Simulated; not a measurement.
# YbHf: a trial structure relaxed, part 2 of 2

Aim: relax a trial structure of YbHf and see where it ends.

DFT PBE, scalar-relativistic, plane waves, PAW. The steps go on from the part before.

### Step 5. Full relaxation

The end of the coarse run is made exact in the group found at a tolerance of 0.06 Å and reduced to its primitive cell.

Contents of input.yaml:

```yaml
crystal:
  lattice:
    - [0.0, 3.7135315896, 3.7135315896]
    - [3.7135315896, 0.0, 3.7135315896]
    - [3.7135315896, 3.7135315896, 0.0]
  atoms:
    - { symbol: Yb, position: [0.5, 0.5, 0.5] }
    - { symbol: Yb, position: [0.75, 0.75, 0.75] }
    - { symbol: Hf, position: [0.0, 0.0, 0.0] }
    - { symbol: Hf, position: [0.25, 0.25, 0.25] }
basis:
  ecutwfc: 420
kpoints:
  mp_grid: { grid: [12, 12, 12] }
hamiltonian:
  xc: pbe
scf:
  occupations: { method: gaussian, width: 0.1 }
output:
  forces: true
  stress: true
  eigenvalues: true
  write_density: true
  write_potential: true
  elf: true
  volumetric_format: npy
relax:
  adjacent_minimum: "off"
  f_tol: 0.01
  max_steps: 80
  cell: { stress_tol: 0.05 }
```

The run is started by

```bash
> dft run input.yaml --threads 1 --pin off --max-ram 2560MiB --backend cpu --events-out ev --progress --plain --runs-dir out
```

Standard output:

```text
Warning: RAYON_NUM_THREADS=1 ignored (pool sized by the plan → 1); use --threads N
Engine: dft, aarch64-unknown-linux-gnu
Pseudopotentials: kind: paw
Pseudopotential: Yb, paw, valence charge 24, recommended cutoff 420 eV (normal), Yb.paw
Pseudopotential: Hf, paw, valence charge 26, recommended cutoff 420 eV (normal), Hf.paw
Functional definition: PBE
  parameter kappa = 0.804
  parameter beta = 0.06672455060314922
  exchange = pbe_x(kappa = kappa, mu = beta*pi^2/3)
  correlation = pbe_c(beta = beta)
Crystal: 4 atoms, lattice volume = 102.422 Å³
Basis set: ecut = 420 eV, 1989 PW (Γ), exchange–correlation on 72×72×72 points (8 copies of the dense FFT grid, shifted against one another)
Bands: 60, of which v1, the nominal top of the filled ones, is band 50 counted from 1 (49 counted from 0)
Symmetry: 48 space group operations
Space group: Fd-3m (ITA 227), of the structure as read, at distance tolerance 4.7e-5 Å
k-points: 72 of 1728
Non-local potential: Yb, projectors of the file, l = 0: 3, l = 1: 2, l = 2: 2, l = 3: 3
Non-local potential: Hf, projectors of the file, l = 0: 3, l = 1: 2, l = 2: 2, l = 3: 3
PAW form: soft (Blöchl's): semilocal exchange-correlation on the pseudo side does not see the compensation charge
PAW one-centre angular grid: Yb, 590 points (default); XC on 64 Gauss nodes
PAW one-centre angular grid: Hf, 590 points (default); XC on 64 Gauss nodes
Initial density: superposition of atomic densities (neutral atoms: chi_scale 0, normalization atom), corrected by the library's trained network
Initial wavefunctions: pseudopotential atomic-orbital guess
Functional: x = pbe(κ = 0.804, μ = 0.2195149727645171), c = pbe(β = 0.06672455060314922)
SCF iter   1: F=—  HF=-59031.384227 eV  |F-HF|=—  |Δ(HF+E_count)|=         —  Δρ=2.34e-2  dr2=6.96e-1  ethr=1.77e-3  ⟨swp⟩=6.0  Hψ=16048  notcnv=0
preconditioner: auto → Kerker (q_TF=auto, 2.717 Å⁻¹)  [metal: Δε(μ)=0.000 eV  Ē_g=13.279 eV  σ=0.100 eV  W_gap=0.00  n_scr=26 (ndim 8)  ℏωp=35.2 eV  f_vac=0.000  D(μ)=11.20/eV (n_scr^D=168)]
SCF iter   2: F=—  HF=-59031.335925 eV  |F-HF|=—  |Δ(HF+E_count)|=   4.83e-2  Δρ=7.61e-3  dr2=9.67e-2  ethr=6.96e-4  ⟨swp⟩=2.0  Hψ=7232  notcnv=0  defer=16
SCF iter   3: F=—  HF=-59031.325149 eV  |F-HF|=—  |Δ(HF+E_count)|=   1.08e-2  Δρ=1.68e-3  dr2=6.57e-3  ethr=9.67e-5  ⟨swp⟩=1.6  Hψ=5517  notcnv=0  defer=16
SCF iter   4: F=—  HF=-59031.324951 eV  |F-HF|=—  |Δ(HF+E_count)|=   1.98e-4  Δρ=8.43e-4  dr2=4.44e-4  ethr=6.57e-6  ⟨swp⟩=2.1  Hψ=6735  notcnv=0  defer=16
SCF iter   5: F=—  HF=-59031.325511 eV  |F-HF|=—  |Δ(HF+E_count)|=   5.60e-4  Δρ=4.53e-4  dr2=1.33e-4  ethr=4.44e-7  ⟨swp⟩=2.7  Hψ=8421  notcnv=0  defer=16
SCF iter   6: F=—  HF=-59031.325352 eV  |F-HF|=—  |Δ(HF+E_count)|=   1.58e-4  Δρ=1.99e-4  dr2=2.64e-5  ethr=1.33e-7  ⟨swp⟩=3.0  Hψ=8765  notcnv=0  defer=16
SCF iter   7: F=—  HF=-59031.325364 eV  |F-HF|=—  |Δ(HF+E_count)|=   1.14e-5  Δρ=1.23e-4  dr2=1.64e-5  ethr=2.64e-8  ⟨swp⟩=2.4  Hψ=8010  notcnv=0  defer=19
SCF iter   8: F=—  HF=-59031.325365 eV  |F-HF|=—  |Δ(HF+E_count)|=   1.41e-6  Δρ=3.11e-5  dr2=9.17e-7  ethr=1.64e-8  ⟨swp⟩=2.0  Hψ=5536  notcnv=0  defer=19
SCF iter   9: F=—  HF=-59031.325365 eV  |F-HF|=—  |Δ(HF+E_count)|=   1.59e-8  Δρ=1.18e-5  dr2=1.13e-7  ethr=9.17e-10  ⟨swp⟩=2.5  Hψ=8157  notcnv=0  defer=19
SCF iter  10: F=-59031.325365 eV  HF=-59031.325365 eV  |F-HF|=2.30e-9  |Δ(HF+E_count)|=  7.57e-10  Δρ=1.35e-6  dr2=1.59e-9  ethr=1.00e-10  ⟨swp⟩=21.8  Hψ=43235  notcnv=0
SCF 1 converged in 10 iterations: F = -59031.325365 eV  dr2 = 1.59e-9
  Residual-converged pass: ⟨swp⟩=1.0  Hψ=4609  notcnv=0  max |occ|·‖R‖ = 7.1e-9 eV (tolerance 1.0e-8 eV)  dr2=1.59e-9  dr2_onsite=3.55e-9  max |Δocc| = 2.5e-11
relax step   1: F+E_penalty+E_count = -59031.32536504 eV  Δ(F+E_penalty+E_count) = +0.000e0 eV  max|allowed force component| = 3.614e-18 eV/Å  Δτ_max = 0.0000 Å  P = +0.352 GPa  Ω = 102.422 Å³  (10 SCF iters, dr2 threshold 1.00e-7 eV, accepted)
Crystal: 4 atoms, lattice volume = 103.318 Å³
Initial density: handed on by an earlier stage of this run
Initial wavefunctions: those handed on with the density
iter 1 solved again at ethr=1.73e-5 eV; its pass at ethr=3.10e-3 eV (dr2=1.73e-2 eV) is discarded
SCF iter   1: F=—  HF=-59031.326934 eV  |F-HF|=—  |Δ(HF+E_count)|=         —  Δρ=4.08e-3  dr2=1.73e-2  ethr=1.73e-5  ⟨swp⟩=2.0  Hψ=16013  notcnv=0
preconditioner: auto → Kerker (q_TF=auto, 2.713 Å⁻¹)  [metal: Δε(μ)=0.005 eV  Ē_g=13.232 eV  σ=0.100 eV  W_gap=0.03  n_scr=26 (ndim 8)  ℏωp=35.0 eV  f_vac=0.000  D(μ)=11.95/eV (n_scr^D=168)]
SCF iter   2: F=—  HF=-59031.326082 eV  |F-HF|=—  |Δ(HF+E_count)|=   8.52e-4  Δρ=1.71e-3  dr2=3.28e-3  ethr=1.73e-5  ⟨swp⟩=1.0  Hψ=4325  notcnv=0
SCF iter   3: F=—  HF=-59031.325843 eV  |F-HF|=—  |Δ(HF+E_count)|=   2.39e-4  Δρ=4.65e-4  dr2=2.93e-4  ethr=3.28e-6  ⟨swp⟩=2.0  Hψ=5603  notcnv=0
SCF iter   4: F=—  HF=-59031.325823 eV  |F-HF|=—  |Δ(HF+E_count)|=   2.00e-5  Δρ=6.54e-5  dr2=2.29e-6  ethr=2.93e-7  ⟨swp⟩=2.3  Hψ=7115  notcnv=0
SCF iter   5: F=—  HF=-59031.325827 eV  |F-HF|=—  |Δ(HF+E_count)|=   3.48e-6  Δρ=3.46e-5  dr2=9.28e-7  ethr=2.29e-9  ⟨swp⟩=3.2  Hψ=10702  notcnv=0
SCF iter   6: F=—  HF=-59031.325827 eV  |F-HF|=—  |Δ(HF+E_count)|=   1.16e-7  Δρ=1.33e-5  dr2=1.39e-7  ethr=3.10e-10  ⟨swp⟩=12.6  Hψ=45578  notcnv=0
SCF iter   7: F=—  HF=-59031.325827 eV  |F-HF|=—  |Δ(HF+E_count)|=   9.82e-9  Δρ=9.17e-6  dr2=9.36e-8  ethr=1.39e-10  ⟨swp⟩=14.2  Hψ=51311  notcnv=0
SCF iter   8: F=—  HF=-59031.325827 eV  |F-HF|=—  |Δ(HF+E_count)|=   8.40e-8  Δρ=4.18e-6  dr2=1.78e-8  ethr=9.36e-11  ⟨swp⟩=10.7  Hψ=37445  notcnv=0
SCF iter   9: F=-59031.325827 eV  HF=-59031.325827 eV  |F-HF|=3.19e-8  |Δ(HF+E_count)|=   3.10e-8  Δρ=1.25e-6  dr2=1.43e-9  ethr=1.78e-11  ⟨swp⟩=10.9  Hψ=37317  notcnv=0
SCF 2 converged in 9 iterations: F = -59031.325827 eV  dr2 = 1.43e-9
relax step   2: F+E_penalty+E_count = -59031.32582657 eV  Δ(F+E_penalty+E_count) = -4.615e-4 eV  max|allowed force component| = 5.117e-17 eV/Å  Δτ_max = 0.0000 Å  P = -0.125 GPa  Ω = 103.318 Å³  energy of the carried Pulay correction = -1.664e-4 eV  (9 SCF iters, dr2 threshold 3.10e-7 eV, accepted)
Crystal: 4 atoms, lattice volume = 103.082 Å³
iter 1 solved again at ethr=1.27e-6 eV; its pass at ethr=3.10e-3 eV (dr2=1.27e-3 eV) is discarded
SCF iter   1: F=—  HF=-59031.326032 eV  |F-HF|=—  |Δ(HF+E_count)|=         —  Δρ=1.11e-3  dr2=1.28e-3  ethr=1.27e-6  ⟨swp⟩=2.1  Hψ=15738  notcnv=0
preconditioner: auto → Kerker (q_TF=auto, 2.715 Å⁻¹)  [metal: Δε(μ)=0.007 eV  Ē_g=13.218 eV  σ=0.100 eV  W_gap=0.04  n_scr=26 (ndim 8)  ℏωp=35.1 eV  f_vac=0.000  D(μ)=12.06/eV (n_scr^D=168)]
SCF iter   2: F=—  HF=-59031.325978 eV  |F-HF|=—  |Δ(HF+E_count)|=   5.42e-5  Δρ=4.86e-4  dr2=2.62e-4  ethr=1.27e-6  ⟨swp⟩=1.0  Hψ=4321  notcnv=0
SCF iter   3: F=—  HF=-59031.325958 eV  |F-HF|=—  |Δ(HF+E_count)|=   1.96e-5  Δρ=1.12e-4  dr2=1.76e-5  ethr=2.62e-7  ⟨swp⟩=2.0  Hψ=5514  notcnv=0
SCF iter   4: F=—  HF=-59031.325962 eV  |F-HF|=—  |Δ(HF+E_count)|=   4.43e-6  Δρ=1.58e-5  dr2=1.74e-7  ethr=1.76e-8  ⟨swp⟩=2.2  Hψ=7377  notcnv=0
SCF iter   5: F=—  HF=-59031.325962 eV  |F-HF|=—  |Δ(HF+E_count)|=   9.73e-8  Δρ=9.81e-6  dr2=8.09e-8  ethr=1.74e-10  ⟨swp⟩=3.3  Hψ=10330  notcnv=0
SCF iter   6: F=-59031.325962 eV  HF=-59031.325962 eV  |F-HF|=2.75e-8  |Δ(HF+E_count)|=   8.89e-9  Δρ=3.79e-6  dr2=1.18e-8  ethr=3.88e-11  ⟨swp⟩=12.9  Hψ=40354  notcnv=0
SCF 3 converged in 6 iterations: F = -59031.325962 eV  dr2 = 1.18e-8
relax step   3: F+E_penalty+E_count = -59031.32596242 eV  Δ(F+E_penalty+E_count) = -1.358e-4 eV  max|allowed force component| = 3.433e-17 eV/Å  Δτ_max = 0.0000 Å  P = -0.001 GPa  Ω = 103.082 Å³  energy of the carried Pulay correction = -1.228e-4 eV  (6 SCF iters, dr2 threshold 3.88e-8 eV, accepted)
Initial wavefunctions: pseudopotential atomic-orbital guess (no wavefunctions were taken with the density)
iter 1 solved again at ethr=3.56e-9 eV; its pass at ethr=3.10e-3 eV (dr2=3.56e-6 eV) is discarded
SCF iter   1: F=—  HF=-59031.326080 eV  |F-HF|=—  |Δ(HF+E_count)|=         —  Δρ=7.72e-6  dr2=1.72e-8  ethr=3.56e-9  ⟨swp⟩=7.3  Hψ=37998  notcnv=0
preconditioner: auto → Kerker (q_TF=auto, 2.715 Å⁻¹)  [metal: Δε(μ)=0.001 eV  Ē_g=13.222 eV  σ=0.100 eV  W_gap=0.01  n_scr=26 (ndim 8)  ℏωp=35.1 eV  f_vac=0.000  D(μ)=12.03/eV (n_scr^D=168)]
SCF iter   2: F=—  HF=-59031.326085 eV  |F-HF|=—  |Δ(HF+E_count)|=   5.58e-6  Δρ=5.05e-6  dr2=1.69e-8  ethr=1.72e-11  ⟨swp⟩=4.2  Hψ=11830  notcnv=0
SCF iter   3: F=—  HF=-59031.326085 eV  |F-HF|=—  |Δ(HF+E_count)|=   8.59e-9  Δρ=2.86e-6  dr2=6.89e-9  ethr=1.69e-11  ⟨swp⟩=2.1  Hψ=7768  notcnv=0
SCF iter   4: F=—  HF=-59031.326085 eV  |F-HF|=—  |Δ(HF+E_count)|=  2.40e-10  Δρ=1.40e-6  dr2=1.74e-9  ethr=6.89e-12  ⟨swp⟩=2.2  Hψ=7039  notcnv=0
SCF iter   5: F=—  HF=-59031.326085 eV  |F-HF|=—  |Δ(HF+E_count)|=  7.06e-10  Δρ=6.30e-7  dr2=4.04e-10  ethr=1.74e-12  ⟨swp⟩=2.2  Hψ=7999  notcnv=0
SCF iter   6: F=—  HF=-59031.326085 eV  |F-HF|=—  |Δ(HF+E_count)|=  6.55e-11  Δρ=2.11e-7  dr2=4.64e-11  ethr=1.00e-12  ⟨swp⟩=2.0  Hψ=5060  notcnv=0
SCF iter   7: F=-59031.326085 eV  HF=-59031.326085 eV  |F-HF|=0.00e0  |Δ(HF+E_count)|=  1.46e-11  Δρ=4.41e-8  dr2=2.50e-12  ethr=1.00e-12  ⟨swp⟩=12.4  Hψ=33077  notcnv=0
SCF 4 converged in 7 iterations: F = -59031.326085 eV  dr2 = 2.50e-12
relax step   4: F+E_penalty+E_count = -59031.32608519 eV  Δ(F+E_penalty+E_count) = -1.228e-4 eV  max|allowed force component| = 3.133e-17 eV/Å  Δτ_max = 0.0000 Å  P = -0.001 GPa  Ω = 103.082 Å³  stress off target by 5.13e-4 GPa  SCF on the basis re-selected at this cell (its energy is not comparable with the rows above)  (7 SCF iters)
basis re-selected at this cell: Δ(F+E_penalty+E_count) = -1.228e-4 eV, ΔP = +0.001 GPa vs the last step (what re-selecting the basis moved, of the pressure what is left beyond the Pulay correction that the steps carried, after the strain that the cell walked since its last selection, with what the two solves' SCF thresholds leave and, on support functions, any second-order correction that the steps lacked; it is no measure of the basis error at this ecutwfc). This SCF's stress stands 5.13e-4 GPa from its target on what of the cell is left free (relax.cell.stress_tol is 5.00e-2 GPa) and its largest allowed force component is 3.13e-17 eV/Å (relax.f_tol is 1.00e-2 eV/Å): within both
SCF converged after 7 iterations
Free energy (F): -59031.326085 eV
Harris-Foulkes:  -59031.326085 eV  (|F-HF|=0.00e0)
Internal energy: -59031.265946 eV  (E = F + TS)
E sigma→0 (E₀):  -59031.296015 eV
Entropy (-TS):   -0.060139 eV (-15.035 meV/atom)
Fermi energy:    16.112448 eV
--- Per-component energies (eV) ---
  E_band       = 127.010792
  E_kinetic    = 1570.627192
  E_local      = -21997.736351  (includes V_loc(G=0)·N_el)
  E_nonlocal   = -1416.101651
  E_hartree    = 9906.776919
  E_xc         = -931.853866
  E_vxc        = -945.686364  (∫ρ·V_xc dr)
  E_paw        = -28547.767122  (= ΣΔE_a)
  E_vpaw       = 3102.354191  (= ΣTr[D̂ρ^β])
  E_aug_tail   = 0.000003  (compensation charges beyond the density's cutoff)
  E_ewald      = -17615.211070
  E_smearing   = -0.060139  (= −TS)
  E_closure    = 0.000000  (closes the sum)
  Σ components = -59031.326085   (vs F -59031.326085, Δ=0.00e0)
--- Forces (eV/Å), atoms counted from 1 ---
  atom   1  Yb    -0.00000000    -0.00000000    -0.00000000
  atom   2  Yb     0.00000000     0.00000000     0.00000000
  atom   3  Hf    -0.00000000    -0.00000000    -0.00000000
  atom   4  Hf     0.00000000     0.00000000     0.00000000
  max |Σ_I F_I| component: 4.19e-18 eV/Å
--- Stress (GPa, compression-positive) ---
       -0.000513       0.000000       0.000000
        0.000000      -0.000513       0.000000
        0.000000       0.000000      -0.000513
  P = ⅓ Tr σ = -0.0005 GPa (-0.005 kbar)
--- Band table (eV; the first three rows and the last of 72) ---
  k-point 0: bands = ["-45.9352", "-45.9036", "-35.3712", "-35.3028", "-14.6577", "-14.6577", "-14.6577", "-14.4776", "-14.4776", "-14.4776", "-7.8142", "-7.8142", "-7.8142", "-7.4870", "-7.4870", "-7.4870", "4.0671", "4.0822", "4.0822", "4.0822", "4.0922", "4.0922", "4.0922", "4.1049", "4.1049", "4.1049", "4.1068", "4.1086", "4.1086", "4.1086", "9.8160", "14.2698", "14.2698", "15.3549", "15.3970", "15.3970", "15.3970", "15.4181", "15.4181", "15.4181", "15.4855", "15.5013", "15.5013", "15.5013", "15.5417", "15.5417", "15.5417", "15.8390", "15.8390", "15.8390", "15.9659", "15.9659", "15.9659", "18.5186", "18.5186", "18.5186", "19.9290", "19.9290", "21.2685", "21.5613"]
  k-point 1: bands = ["-45.9348", "-45.9040", "-35.3704", "-35.3037", "-14.6592", "-14.6592", "-14.6575", "-14.4779", "-14.4762", "-14.4762", "-7.8168", "-7.8168", "-7.8135", "-7.4886", "-7.4842", "-7.4842", "4.0674", "4.0822", "4.0823", "4.0823", "4.0918", "4.0924", "4.0924", "4.1042", "4.1042", "4.1049", "4.1068", "4.1085", "4.1087", "4.1087", "9.9030", "14.3168", "14.3168", "15.3436", "15.3498", "15.3788", "15.3788", "15.4184", "15.4319", "15.4319", "15.4827", "15.4923", "15.4958", "15.4958", "15.5415", "15.5453", "15.5453", "15.7302", "15.8349", "15.8349", "15.8860", "15.9893", "15.9893", "18.4614", "18.4614", "18.5732", "19.9001", "19.9001", "21.4807", "21.6266"]
  k-point 2: bands = ["-45.9336", "-45.9052", "-35.3679", "-35.3062", "-14.6631", "-14.6631", "-14.6568", "-14.4787", "-14.4724", "-14.4724", "-7.8237", "-7.8237", "-7.8122", "-7.4921", "-7.4768", "-7.4768", "4.0686", "4.0823", "4.0827", "4.0827", "4.0909", "4.0930", "4.0930", "4.1027", "4.1027", "4.1046", "4.1067", "4.1085", "4.1088", "4.1088", "10.1581", "14.4517", "14.4517", "15.1527", "15.2817", "15.3501", "15.3501", "15.4195", "15.4278", "15.4480", "15.4480", "15.4858", "15.4858", "15.4891", "15.5408", "15.5508", "15.5508", "15.6224", "15.6416", "15.8494", "15.8494", "16.0303", "16.0303", "18.2769", "18.2769", "18.7819", "19.8550", "19.8550", "20.3094", "21.6674"]
  k-point 71: bands = ["-45.9194", "-45.9194", "-35.3372", "-35.3372", "-14.6969", "-14.6969", "-14.5706", "-14.5706", "-14.4379", "-14.4379", "-7.8877", "-7.8877", "-7.6508", "-7.6508", "-7.4135", "-7.4135", "4.0802", "4.0802", "4.0880", "4.0880", "4.0884", "4.0884", "4.0971", "4.0971", "4.0985", "4.0985", "4.1051", "4.1051", "4.1082", "4.1082", "13.1460", "13.1460", "13.7363", "13.7363", "15.3332", "15.3332", "15.3470", "15.3470", "15.4030", "15.4030", "15.4289", "15.4289", "15.4751", "15.4751", "15.5051", "15.5051", "15.5074", "15.5074", "16.3810", "16.3810", "16.3817", "16.3817", "16.8367", "16.8367", "17.5479", "17.5479", "19.2525", "19.2525", "19.7170", "19.7170"]
--- Relaxed structure (3 steps of the walk, 3 accepted, 1 SCFs on fresh bases) ---
  F+E_penalty+E_count = -59031.32608519 eV   max|allowed force component| = 3.133e-17 eV/Å   (the final SCF, on the basis selected at the relaxed cell)
  cell:  # Å, volume = 103.0819 Å³
    - [-2.7148779112771815e-34, 3.7214948897163396, 3.7214948897163396]
    - [3.7214948897163396, -1.019074406579118e-34, 3.7214948897163396]
    - [3.7214948897163396, 3.7214948897163396, -3.097030813744351e-34]
  atoms:
    - { symbol: Yb, position: [0.5000000000000001, 0.5000000000000001, 0.5000000000000001] }
    - { symbol: Yb, position: [0.7500000000000001, 0.7500000000000001, 0.7500000000000001] }
    - { symbol: Hf, position: [-2.9105121266855484e-35, 3.8424162414943785e-35, 3.572299106767181e-35] }
    - { symbol: Hf, position: [0.25000000000000006, 0.25000000000000006, 0.25000000000000006] }
```

Run time: 2.5 min. Hardware: 1 thread of Arm Neoverse V2, shared host; peak memory 0.62 GiB.

Step by step:

| step | E - E(step 1) (eV/cell) | largest force component (eV/Å) | pressure (GPa) | volume (Å³) |
| --- | --- | --- | --- | --- |
| 1 | 0.0000 | 0.0000 | 0.35 | 102.42 |
| 2 | -0.0005 | 0.0000 | -0.12 | 103.32 |
| 3 | -0.0006 | 0.0000 | 0.00 | 103.08 |
| 4 | -0.0007 | 0.0000 | 0.00 | 103.08 |

Step 1 is the start. Step 4 repeats the geometry before it on a plane-wave basis chosen anew for that cell, so its energy need not be comparable with the rows above.

Lengths and angles in the start's conventional setting:

|  | before | after | change |
| --- | --- | --- | --- |
| a (Å) | 7.427 | 7.443 | +0.2 % |
| b (Å) | 7.427 | 7.443 | +0.2 % |
| c (Å) | 7.427 | 7.443 | +0.2 % |
| volume (Å³/atom) | 25.61 | 25.77 | +0.6 % |
| shortest distance (Å) | 3.216 | 3.223 | +0.2 % |
| space group (0.01 Å) | Fd-3m | Fd-3m | same |

The run keeps the 48 symmetry operations of the start, so it could not have lowered the symmetry.

The maps below are laid out on this run's own conventional cell (a, b, c = 7.443, 7.443, 7.443 Å).

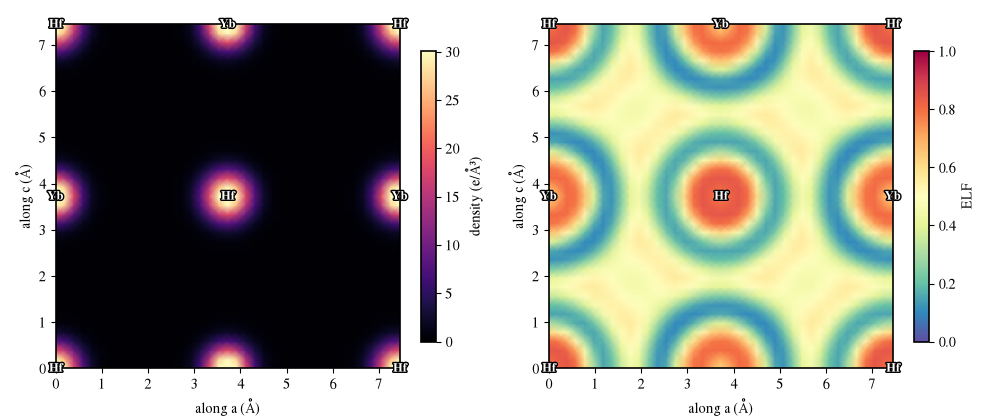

Density (left) and ELF (right) in a lattice plane of the grid's cell (edges 7.44 and 7.44 Å, at 0.000 of the third edge), which holds Yb and Hf. Only atoms in the plane are labelled; the density scale stops at 30.05 e/Å³. Both are smooth fields of the valence electrons: close to the nuclei they are not physical.

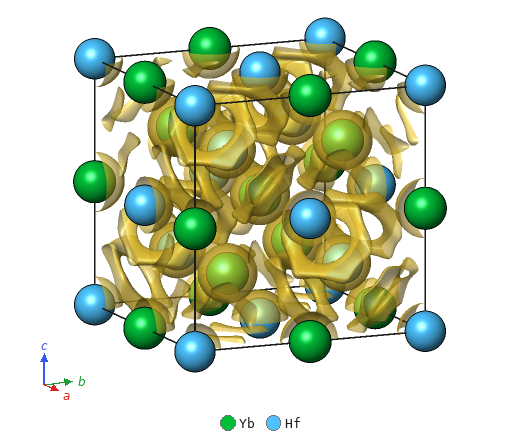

Surface of ELF = 0.51, drawn in one cell.

Maxima of ELF outside the ion cores: 0.57 between the atoms, 1.9 Å from Hf.

### Step 6. Results

The summary covers parts 1 to 2. Changes of volume or cell count from the first structure of part 1.

| quantity | value |
| --- | --- |
| symmetry at the end (tolerance 0.05 Å) | space group Fd-3m (No. 227) |
| conventional cell | a = 7.443 Å, b = 7.443 Å, c = 7.443 Å, α = 90.00°, β = 90.00°, γ = 90.00° |
| volume | 25.77 Å³/atom |
| energy over the elements | +0.37 eV/atom |
| gap on the mesh | none (metal) |

The space group Fd-3m (No. 227) is kept, and the volume per atom shrinks by 1.0 % from the first guess. With a positive formation energy it can't be a ground state. No finished test with a distortion of lower symmetry is shown, so the end may be a saddle point. The runs treat Hf, Yb without spin-orbit coupling. Where the f shell of Ce or Yb is open, it has no Hubbard U here, which places its levels poorly. Other magnetic orders were not searched.
